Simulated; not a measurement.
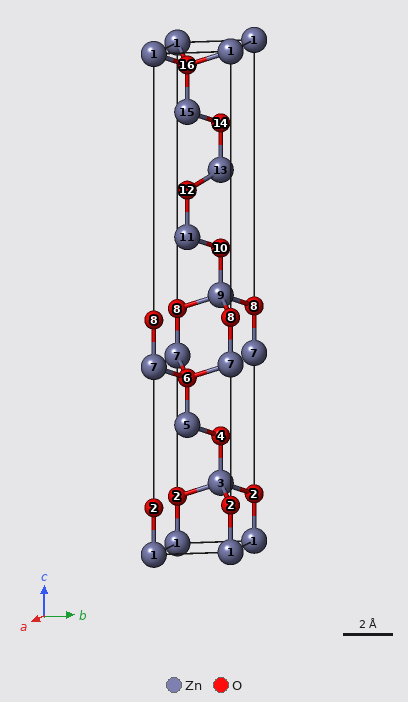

*The structure as given in the input (ball-and-stick view of the cell of the calculation, seen slightly off an axis; atoms are numbered from 1 in the order of the input).*

Geometry relaxation of ZnO (part 1 of 2)

- system: ZnO (16 atoms in the cell)
- method: DFT r2SCAN, scalar-relativistic, plane waves, PAW, no spin polarisation

The structure was built on a prototype by a generator; it need not be a known phase. It belongs to a series of runs on one base structure; here: stacking ABCABCBC. Figures and captions count atoms from 1; the log counts them from 0 in places.

### What the program printed
```
Engine: dft, x86_64-unknown-linux-gnu
Pseudopotentials: kind: paw
Pseudopotential: Zn, paw, valence charge 12, recommended cutoff 500 eV (meta_gga), Zn.paw
Pseudopotential: O, paw, valence charge 6, recommended cutoff 500 eV (meta_gga), O.paw
Functional definition: r2SCAN
  parameter k0 = 0.174
  parameter k1 = 0.065
  parameter a1 = 4.9479
  exchange = r2scan_x(k0 = k0, k1 = k1, a1 = a1)
  correlation = r2scan_c
Crystal: 16 atoms, lattice volume = 188.951 Å³
Basis set: ecut = 500 eV, 4715 PW (Γ), exchange–correlation on 96×96×640 points (64 copies of the dense FFT grid, shifted against one another)
Bands: 88, of which v1, the nominal top of the filled ones, is band 72 counted from 1 (71 counted from 0)
Symmetry: 6 space group operations
Space group: P3m1 (ITA 156), of the structure as read, at distance tolerance 5.7e-5 Å
k-points: 38 of 288 (time reversal used)
Non-local potential: Zn, projectors of the file, l = 0: 2, l = 1: 2, l = 2: 3, l = 3: 1
Non-local potential: O, projectors of the file, l = 0: 2, l = 1: 2, l = 2: 1
PAW form: soft (Blöchl's): semilocal exchange-correlation on the pseudo side does not see the compensation charge
PAW frozen core: Zn, regenerated for the run's functional (the file was generated under x = pbe(κ = 0.804, μ = 0.2195149727645171), c = pbe(β = 0.06672455060314922))
PAW frozen core: O, regenerated for the run's functional (the file was generated under x = pbe(κ = 0.804, μ = 0.2195149727645171), c = pbe(β = 0.06672455060314922))
PAW one-centre angular grid: Zn, 590 points (default); XC on 261 of its mesh's 2673 points in the sphere
PAW one-centre angular grid: O, 302 points (default); XC on 160 Gauss nodes
Initial density: superposition of atomic densities (neutral atoms: chi_scale 0, normalization atom), corrected by the library's trained network
Initial wavefunctions: pseudopotential atomic-orbital guess
Functional: x = r2scan, c = r2scan; τ floored in thin density (d = 2e-4 eV/Å³)
SCF iter   1: F=—  HF=-31159.202858 eV  |F-HF|=—  |Δ(HF+E_count)|=         —  Δρ=2.02e-2  dr2=3.79e-1  dr2_τ=4.01e-1  ethr=1.77e-3  ⟨swp⟩=5.9  Hψ=12266  notcnv=0  defer=22
preconditioner: auto → Resta (q_TF=auto, 2.608 Å⁻¹)  ε∞=6.6  [insulator: Δε(μ)=1.287 eV  Ē_g=13.754 eV  σ=0.020 eV  W_gap=1.00  n_scr=70 (ndim 8)  ℏωp=32.4 eV  f_vac=0.020  D(μ)=0.00/eV (n_scr^D=0)  ε∞_Penn≈6.6]
SCF iter   2: F=—  HF=-31159.301756 eV  |F-HF|=—  |Δ(HF+E_count)|=   9.89e-2  Δρ=4.91e-3  dr2=3.84e-2  dr2_τ=2.71e-3  ethr=2.63e-4  ⟨swp⟩=2.5  Hψ=6648  notcnv=0  defer=341
SCF iter   3: F=—  HF=-31159.291499 eV  |F-HF|=—  |Δ(HF+E_count)|=   1.03e-2  Δρ=4.77e-3  dr2=2.22e-2  dr2_τ=8.49e-4  ethr=2.66e-5  ⟨swp⟩=2.0  Hψ=5702  notcnv=0  defer=341
SCF iter   4: F=—  HF=-31159.286558 eV  |F-HF|=—  |Δ(HF+E_count)|=   4.94e-3  Δρ=5.51e-4  dr2=5.44e-4  dr2_τ=1.13e-4  ethr=1.54e-5  ⟨swp⟩=3.0  Hψ=5689  notcnv=0  defer=341
SCF iter   5: F=—  HF=-31159.286845 eV  |F-HF|=—  |Δ(HF+E_count)|=   2.87e-4  Δρ=3.06e-4  dr2=1.23e-4  dr2_τ=8.37e-6  ethr=3.78e-7  ⟨swp⟩=2.4  Hψ=5195  notcnv=0  defer=341
SCF iter   6: F=—  HF=-31159.286928 eV  |F-HF|=—  |Δ(HF+E_count)|=   8.32e-5  Δρ=6.84e-5  dr2=8.06e-6  dr2_τ=1.82e-7  ethr=8.55e-8  ⟨swp⟩=2.1  Hψ=5413  notcnv=0  defer=341
SCF iter   7: F=—  HF=-31159.286999 eV  |F-HF|=—  |Δ(HF+E_count)|=   7.05e-5  Δρ=5.27e-5  dr2=2.94e-6  dr2_τ=8.70e-8  ethr=5.60e-9  ⟨swp⟩=2.0  Hψ=5534  notcnv=0  defer=341
SCF iter   8: F=—  HF=-31159.286997 eV  |F-HF|=—  |Δ(HF+E_count)|=   1.56e-6  Δρ=1.58e-5  dr2=4.20e-7  dr2_τ=1.96e-8  ethr=2.04e-9  ⟨swp⟩=2.0  Hψ=5454  notcnv=0  defer=341
SCF iter   9: F=—  HF=-31159.286997 eV  |F-HF|=—  |Δ(HF+E_count)|=   1.05e-7  Δρ=1.14e-5  dr2=2.02e-7  dr2_τ=2.53e-8  ethr=6.94e-11  ⟨swp⟩=11.1  Hψ=16933  notcnv=0
SCF iter  10: F=-31159.286997 eV  HF=-31159.286997 eV  |F-HF|=6.65e-9  |Δ(HF+E_count)|=   4.43e-8  Δρ=2.98e-6  dr2=1.22e-8  dr2_τ=2.00e-9  ethr=6.94e-11  ⟨swp⟩=4.0  Hψ=11453  notcnv=0
SCF 1 converged in 10 iterations: F = -31159.286997 eV  dr2 = 1.22e-8
  greatest PAW one-centre occupation: 0.987 electrons in one spin orbital (limit 2), on the Zn atom at site 14 (counted from 0), in its partial waves of l = 2
relax step   1: F+E_penalty+E_count = -31159.28699700 eV  Δ(F+E_penalty+E_count) = +0.000e0 eV  max|allowed force component| = 1.615e-1 eV/Å  Δτ_max = 0.0000 Å  P = -0.091 GPa  Ω = 188.951 Å³  (10 SCF iters, dr2 threshold 1.00e-7 eV, accepted)
Crystal: 16 atoms, lattice volume = 188.869 Å³
Basis set: ecut = 500 eV, 4739 PW (Γ), exchange–correlation on 96×96×640 points (64 copies of the dense FFT grid, shifted against one another)
Initial density: handed on by an earlier stage of this run
Initial wavefunctions: those handed on with the density
iter 1 solved again at ethr=3.46e-7 eV; its pass at ethr=3.10e-3 eV (dr2=4.98e-4 eV) is discarded
SCF iter   1: F=—  HF=-31159.296107 eV  |F-HF|=—  |Δ(HF+E_count)|=         —  Δρ=8.34e-4  dr2=5.46e-4  dr2_τ=3.66e-3  ethr=3.46e-7  ⟨swp⟩=3.4  Hψ=15293  notcnv=0  defer=1
preconditioner: auto → Resta (q_TF=auto, 2.608 Å⁻¹)  ε∞=6.7  [insulator: Δε(μ)=1.145 eV  Ē_g=13.554 eV  σ=0.020 eV  W_gap=1.00  n_scr=70 (ndim 8)  ℏωp=32.4 eV  f_vac=0.023  D(μ)=0.00/eV (n_scr^D=0)  ε∞_Penn≈6.7]
SCF iter   2: F=—  HF=-31159.297809 eV  |F-HF|=—  |Δ(HF+E_count)|=   1.70e-3  Δρ=4.51e-4  dr2=1.54e-4  dr2_τ=4.87e-6  ethr=3.46e-7  ⟨swp⟩=2.0  Hψ=6688  notcnv=0
SCF iter   3: F=—  HF=-31159.297803 eV  |F-HF|=—  |Δ(HF+E_count)|=   5.59e-6  Δρ=8.27e-5  dr2=1.10e-5  dr2_τ=1.28e-6  ethr=1.07e-7  ⟨swp⟩=2.6  Hψ=6230  notcnv=0
SCF iter   4: F=—  HF=-31159.297809 eV  |F-HF|=—  |Δ(HF+E_count)|=   5.81e-6  Δρ=5.01e-5  dr2=3.20e-6  dr2_τ=2.57e-7  ethr=1.11e-9  ⟨swp⟩=8.6  Hψ=18036  notcnv=0
SCF iter   5: F=-31159.297809 eV  HF=-31159.297809 eV  |F-HF|=6.52e-8  |Δ(HF+E_count)|=   3.16e-8  Δρ=1.98e-5  dr2=6.75e-7  dr2_τ=2.51e-8  ethr=1.11e-9  ⟨swp⟩=5.8  Hψ=14159  notcnv=0
SCF 2 converged in 5 iterations: F = -31159.297809 eV  dr2 = 6.75e-7
relax step   2: F+E_penalty+E_count = -31159.29780896 eV  Δ(F+E_penalty+E_count) = -1.081e-2 eV  max|allowed force component| = 1.052e-1 eV/Å  Δτ_max = 0.0041 Å  P = -0.050 GPa  Ω = 188.869 Å³  energy of the carried Pulay correction = +5.283e-5 eV  (5 SCF iters, dr2 threshold 1.60e-6 eV, accepted)
Crystal: 16 atoms, lattice volume = 188.752 Å³
Basis set: ecut = 500 eV, 4763 PW (Γ), exchange–correlation on 96×96×640 points (64 copies of the dense FFT grid, shifted against one another)
iter 1 solved again at ethr=8.37e-8 eV; its pass at ethr=3.10e-3 eV (dr2=1.21e-4 eV) is discarded
SCF iter   1: F=—  HF=-31159.301444 eV  |F-HF|=—  |Δ(HF+E_count)|=         —  Δρ=4.29e-4  dr2=1.71e-4  dr2_τ=1.49e-3  ethr=8.37e-8  ⟨swp⟩=3.2  Hψ=16899  notcnv=0  defer=2
preconditioner: auto → Resta (q_TF=auto, 2.608 Å⁻¹)  ε∞=6.7  [insulator: Δε(μ)=1.143 eV  Ē_g=13.560 eV  σ=0.020 eV  W_gap=1.00  n_scr=70 (ndim 8)  ℏωp=32.4 eV  f_vac=0.022  D(μ)=0.00/eV (n_scr^D=0)  ε∞_Penn≈6.7]
SCF iter   2: F=—  HF=-31159.302430 eV  |F-HF|=—  |Δ(HF+E_count)|=   9.85e-4  Δρ=2.25e-4  dr2=4.66e-5  dr2_τ=2.73e-6  ethr=8.37e-8  ⟨swp⟩=2.1  Hψ=6113  notcnv=0
SCF iter   3: F=—  HF=-31159.302433 eV  |F-HF|=—  |Δ(HF+E_count)|=   3.08e-6  Δρ=7.16e-5  dr2=7.87e-6  dr2_τ=8.25e-7  ethr=3.24e-8  ⟨swp⟩=2.0  Hψ=5987  notcnv=0
SCF iter   4: F=-31159.302432 eV  HF=-31159.302433 eV  |F-HF|=4.89e-7  |Δ(HF+E_count)|=   1.75e-7  Δρ=3.33e-5  dr2=1.49e-6  dr2_τ=9.73e-8  ethr=1.11e-9  ⟨swp⟩=5.7  Hψ=17184  notcnv=0
SCF 3 converged in 4 iterations: F = -31159.302432 eV  dr2 = 1.49e-6
relax step   3: F+E_penalty+E_count = -31159.30243243 eV  Δ(F+E_penalty+E_count) = -4.623e-3 eV  max|allowed force component| = 3.840e-2 eV/Å  Δτ_max = 0.0018 Å  P = +0.024 GPa  Ω = 188.752 Å³  energy of the carried Pulay correction = +1.278e-4 eV  (4 SCF iters, dr2 threshold 1.60e-6 eV, accepted)
Crystal: 16 atoms, lattice volume = 188.781 Å³
Basis set: ecut = 500 eV, 4775 PW (Γ), exchange–correlation on 96×96×640 points (64 copies of the dense FFT grid, shifted against one another)
iter 1 solved again at ethr=3.25e-7 eV; its pass at ethr=3.10e-3 eV (dr2=4.68e-4 eV) is discarded
SCF iter   1: F=—  HF=-31159.302982 eV  |F-HF|=—  |Δ(HF+E_count)|=         —  Δρ=7.47e-4  dr2=4.64e-4  dr2_τ=2.76e-3  ethr=3.25e-7  ⟨swp⟩=3.1  Hψ=13593  notcnv=0
preconditioner: auto → Resta (q_TF=auto, 2.608 Å⁻¹)  ε∞=6.7  [insulator: Δε(μ)=1.143 eV  Ē_g=13.557 eV  σ=0.020 eV  W_gap=1.00  n_scr=70 (ndim 8)  ℏωp=32.4 eV  f_vac=0.023  D(μ)=0.00/eV (n_scr^D=0)  ε∞_Penn≈6.7]
SCF iter   2: F=—  HF=-31159.303257 eV  |F-HF|=—  |Δ(HF+E_count)|=   2.75e-4  Δρ=3.35e-4  dr2=9.00e-5  dr2_τ=4.68e-6  ethr=3.22e-7  ⟨swp⟩=2.0  Hψ=6100  notcnv=0
SCF iter   3: F=—  HF=-31159.303305 eV  |F-HF|=—  |Δ(HF+E_count)|=   4.79e-5  Δρ=5.72e-5  dr2=3.52e-6  dr2_τ=3.88e-7  ethr=6.25e-8  ⟨swp⟩=2.1  Hψ=5372  notcnv=0
SCF iter   4: F=—  HF=-31159.303309 eV  |F-HF|=—  |Δ(HF+E_count)|=   4.12e-6  Δρ=3.06e-5  dr2=1.08e-6  dr2_τ=7.14e-8  ethr=2.44e-9  ⟨swp⟩=2.0  Hψ=5810  notcnv=0
SCF iter   5: F=—  HF=-31159.303309 eV  |F-HF|=—  |Δ(HF+E_count)|=   1.21e-7  Δρ=1.33e-5  dr2=2.40e-7  dr2_τ=7.67e-9  ethr=7.48e-10  ⟨swp⟩=2.0  Hψ=5776  notcnv=0
SCF iter   6: F=-31159.303309 eV  HF=-31159.303309 eV  |F-HF|=2.74e-9  |Δ(HF+E_count)|=   5.75e-9  Δρ=3.63e-6  dr2=2.79e-8  dr2_τ=1.69e-9  ethr=6.40e-11  ⟨swp⟩=5.4  Hψ=12946  notcnv=0
SCF 4 converged in 6 iterations: F = -31159.303309 eV  dr2 = 2.79e-8
relax step   4: F+E_penalty+E_count = -31159.30330938 eV  Δ(F+E_penalty+E_count) = -8.770e-4 eV  max|allowed force component| = 1.192e-2 eV/Å  Δτ_max = 0.0032 Å  P = +0.001 GPa  Ω = 188.781 Å³  energy of the carried Pulay correction = +1.087e-4 eV  (6 SCF iters, dr2 threshold 9.22e-8 eV, accepted)
Crystal: 16 atoms, lattice volume = 188.778 Å³
iter 1 solved again at ethr=1.48e-7 eV; its pass at ethr=3.10e-3 eV (dr2=2.13e-4 eV) is discarded
SCF iter   1: F=—  HF=-31159.303222 eV  |F-HF|=—  |Δ(HF+E_count)|=         —  Δρ=5.07e-4  dr2=2.11e-4  dr2_τ=1.24e-3  ethr=1.48e-7  ⟨swp⟩=3.0  Hψ=12950  notcnv=0  defer=1
SCF iter   2: F=—  HF=-31159.303357 eV  |F-HF|=—  |Δ(HF+E_count)|=   1.35e-4  Δρ=2.33e-4  dr2=4.35e-5  dr2_τ=1.99e-6  ethr=1.47e-7  ⟨swp⟩=2.0  Hψ=6072  notcnv=0
SCF iter   3: F=—  HF=-31159.303353 eV  |F-HF|=—  |Δ(HF+E_count)|=   3.89e-6  Δρ=3.70e-5  dr2=1.60e-6  dr2_τ=1.73e-7  ethr=3.02e-8  ⟨swp⟩=2.1  Hψ=5191  notcnv=0
SCF iter   4: F=—  HF=-31159.303412 eV  |F-HF|=—  |Δ(HF+E_count)|=   5.84e-5  Δρ=1.43e-5  dr2=2.93e-7  dr2_τ=1.20e-8  ethr=1.11e-9  ⟨swp⟩=2.0  Hψ=5796  notcnv=0
SCF iter   5: F=—  HF=-31159.303412 eV  |F-HF|=—  |Δ(HF+E_count)|=   1.71e-7  Δρ=1.05e-5  dr2=1.26e-7  dr2_τ=3.22e-9  ethr=2.04e-10  ⟨swp⟩=2.0  Hψ=5795  notcnv=0
SCF iter   6: F=—  HF=-31159.303412 eV  |F-HF|=—  |Δ(HF+E_count)|=   8.81e-8  Δρ=2.40e-6  dr2=1.08e-8  dr2_τ=3.68e-10  ethr=8.76e-11  ⟨swp⟩=2.0  Hψ=5776  notcnv=0
SCF iter   7: F=-31159.303412 eV  HF=-31159.303412 eV  |F-HF|=2.92e-9  |Δ(HF+E_count)|=   5.19e-9  Δρ=1.76e-6  dr2=4.38e-9  dr2_τ=6.83e-10  ethr=6.16e-12  ⟨swp⟩=5.4  Hψ=12536  notcnv=0
SCF 5 converged in 7 iterations: F = -31159.303412 eV  dr2 = 4.38e-9
relax step   5: F+E_penalty+E_count = -31159.30341163 eV  Δ(F+E_penalty+E_count) = -1.023e-4 eV  max|allowed force component| = 3.478e-3 eV/Å  Δτ_max = 0.0018 Å  P = +0.004 GPa  Ω = 188.778 Å³  energy of the carried Pulay correction = +1.107e-4 eV  (7 SCF iters, dr2 threshold 8.88e-9 eV, accepted)
Initial wavefunctions: pseudopotential atomic-orbital guess (no wavefunctions were taken with the density)
iter 1 solved again at ethr=8.35e-8 eV; its pass at ethr=3.10e-3 eV (dr2=1.20e-4 eV) is discarded
SCF iter   1: F=—  HF=-31159.303209 eV  |F-HF|=—  |Δ(HF+E_count)|=         —  Δρ=1.26e-4  dr2=6.01e-7  dr2_τ=3.71e-7  ethr=8.35e-8  ⟨swp⟩=3.4  Hψ=22217  notcnv=0  defer=2
preconditioner: auto → Resta (q_TF=auto, 2.608 Å⁻¹)  ε∞=6.7  [insulator: Δε(μ)=1.143 eV  Ē_g=13.557 eV  σ=0.020 eV  W_gap=1.00  n_scr=70 (ndim 8)  ℏωp=32.4 eV  f_vac=0.022  D(μ)=0.00/eV (n_scr^D=0)  ε∞_Penn≈6.7]
SCF iter   2: F=—  HF=-31159.303336 eV  |F-HF|=—  |Δ(HF+E_count)|=   1.27e-4  Δρ=6.39e-5  dr2=1.53e-7  dr2_τ=2.77e-6  ethr=4.17e-10  ⟨swp⟩=2.0  Hψ=6042  notcnv=0  defer=2
SCF iter   3: F=—  HF=-31159.303349 eV  |F-HF|=—  |Δ(HF+E_count)|=   1.23e-5  Δρ=2.13e-6  dr2=4.39e-9  dr2_τ=1.68e-9  ethr=1.06e-10  ⟨swp⟩=2.0  Hψ=6056  notcnv=0  defer=2
SCF iter   4: F=—  HF=-31159.303349 eV  |F-HF|=—  |Δ(HF+E_count)|=   2.61e-9  Δρ=5.39e-7  dr2=3.13e-10  dr2_τ=3.64e-11  ethr=3.05e-12  ⟨swp⟩=2.0  Hψ=5962  notcnv=0  defer=2
SCF iter   5: F=-31159.303349 eV  HF=-31159.303349 eV  |F-HF|=7.28e-11  |Δ(HF+E_count)|=  7.64e-11  Δρ=2.51e-7  dr2=9.29e-11  dr2_τ=4.63e-12  ethr=1.00e-12  ⟨swp⟩=6.2  Hψ=12660  notcnv=0
SCF 6 converged in 5 iterations: F = -31159.303349 eV  dr2 = 9.29e-11
relax step   6: F+E_penalty+E_count = -31159.30334868 eV  Δ(F+E_penalty+E_count) = +6.295e-5 eV  max|allowed force component| = 3.491e-3 eV/Å  Δτ_max = 0.0000 Å  P = +0.003 GPa  Ω = 188.778 Å³  stress off target by 9.95e-3 GPa  SCF on the basis re-selected at this cell (its energy is not comparable with the rows above)  (5 SCF iters)
```

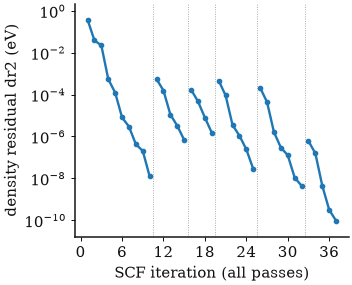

*Convergence of the self-consistent field: density residual dr2 against the SCF iteration. The dotted lines part the SCF passes of the relaxation: geometry steps, rejected trials and re-solves on a re-selected basis.*

The 6 passes take 4 to 10 iterations each, 37 in all.

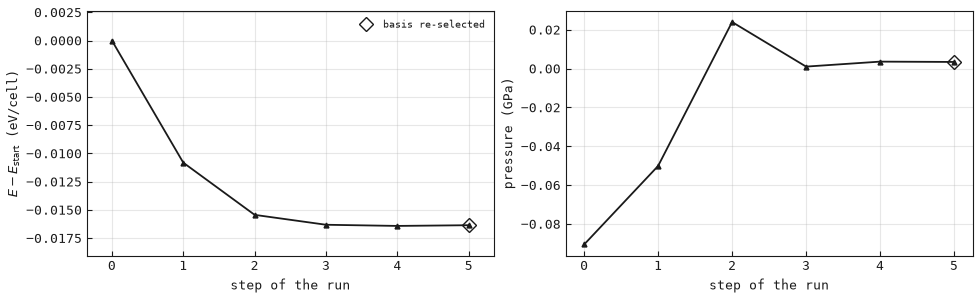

*Progress of the relaxation, step by step (the first geometry is step 0 here and step 1 in the log).*

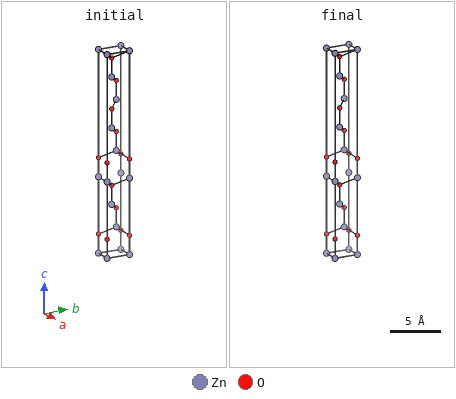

*Before (left) and after (right) the relaxation, at one scale (ball-and-stick view of the cell of the calculation, seen slightly off an axis).*

Over 4 geometry steps the energy falls by 16.4 meV per cell of the calculation. The largest force component goes from 0.16 to 0.0035 eV/Å. Pressure: −0.09 GPa at the start and 0.00 GPa at the end. The largest moves relative to the cell, 0.008 Å, are those of O10 and Zn15. By element the largest moves are O 0.008 Å, Zn 0.007 Å. The volume changes by −0.1 %, with a = b 3.235 → 3.223 Å (−0.4 %), c 20.846 → 20.985 Å (+0.7 %). Distances before and after: Zn11–O12 1.954 → 1.970 Å, O10–Zn11 1.978 → 1.971 Å. The space group stays P3m1 (No. 156). A last SCF at the same geometry on a re-selected plane-wave basis shifts the energy by +0.1 meV per cell of the calculation. (Atoms are counted from 1 in the order of the input.)

```
basis re-selected at this cell: Δ(F+E_penalty+E_count) = +6.295e-5 eV, ΔP = -0.000 GPa vs the last step (what re-selecting the basis moved, of the pressure what is left beyond the Pulay correction that the steps carried, after the strain that the cell walked since its last selection, with what the two solves' SCF thresholds leave and, on support functions, any second-order correction that the steps lacked; it is no measure of the basis error at this ecutwfc). This SCF's stress stands 9.95e-3 GPa from its target on what of the cell is left free (relax.cell.stress_tol is 5.00e-2 GPa) and its largest allowed force component is 3.49e-3 eV/Å (relax.f_tol is 1.00e-2 eV/Å): within both
SCF converged after 5 iterations
Free energy (F): -31159.303349 eV
Harris-Foulkes:  -31159.303349 eV  (|F-HF|=7.28e-11)
Internal energy: -31159.303349 eV  (E = F + TS)
E sigma→0 (E₀):  -31159.303349 eV
Fermi energy:    7.559602 eV
--- Per-component energies (eV) ---
  E_band       = 198.461384
  E_kinetic    = 2450.940489
  E_local      = -15990.188128  (includes V_loc(G=0)·N_el)
  E_nonlocal   = 5369.369068
  E_hartree    = 6595.653238
  E_xc         = -1571.123636
  E_vxc        = -1263.193140  (∫ρ·V_xc dr)
  E_paw        = -16115.163588  (= ΣΔE_a)
  E_vpaw       = -3636.405963  (= ΣTr[D̂ρ^β])
  E_aug_tail   = 0.007279  (compensation charges beyond the density's cutoff)
  E_vtau       = 76.626151  (kinetic-family band-sum trace: ∫τ·v_τ [+ j·A + Jᵃ·Aᵃ] dr)
  E_ewald      = -11897.081593
  E_core_change = -1.716477  (= ΣΔE_core)
  E_smearing   = -0.000000  (= −TS)
  E_closure    = -0.000000  (closes the sum)
  Σ components = -31159.303349   (vs F -31159.303349, Δ=0.00e0)
--- Forces (eV/Å), atoms counted from 1 ---
  atom   1  Zn     0.00000000     0.00000000     0.00282782
  atom   2  O      0.00000000     0.00000000    -0.00265057
  atom   3  Zn     0.00000000     0.00000000     0.00255462
  atom   4  O      0.00000000     0.00000000    -0.00252548
  atom   5  Zn     0.00000000     0.00000000     0.00247302
  atom   6  O      0.00000000     0.00000000    -0.00259729
  atom   7  Zn     0.00000000     0.00000000     0.00256525
  atom   8  O      0.00000000     0.00000000    -0.00269699
  atom   9  Zn     0.00000000     0.00000000     0.00255425
  atom  10  O      0.00000000     0.00000000    -0.00253869
  atom  11  Zn     0.00000000     0.00000000     0.00345944
  atom  12  O     -0.00000000    -0.00000000    -0.00339251
  atom  13  Zn    -0.00000000    -0.00000000     0.00326174
  atom  14  O      0.00000000     0.00000000    -0.00351962
  atom  15  Zn     0.00000000     0.00000000     0.00247068
  atom  16  O      0.00000000     0.00000000    -0.00275345
  max |Σ_I F_I| component: 5.08e-4 eV/Å
--- Stress (GPa, compression-positive) ---
        0.000191       0.000000       0.000000
        0.000000       0.000191      -0.000000
        0.000000      -0.000000       0.009949
  P = ⅓ Tr σ = 0.0034 GPa (0.034 kbar)
--- Band table (eV; the first three rows and the last of 38) ---
```

The r2SCAN cell relaxation behind this (16 atoms in its input) took 13 min of wall time on one thread of Intel Xeon at 2.7 GHz, with a peak memory of 1.1 GiB. The command was `dft run input.yaml --threads 1 --pin off --max-ram 2560MiB --backend cpu --events-out ev --progress --plain --runs-dir out`. The host was shared with other jobs. The program was a development build.
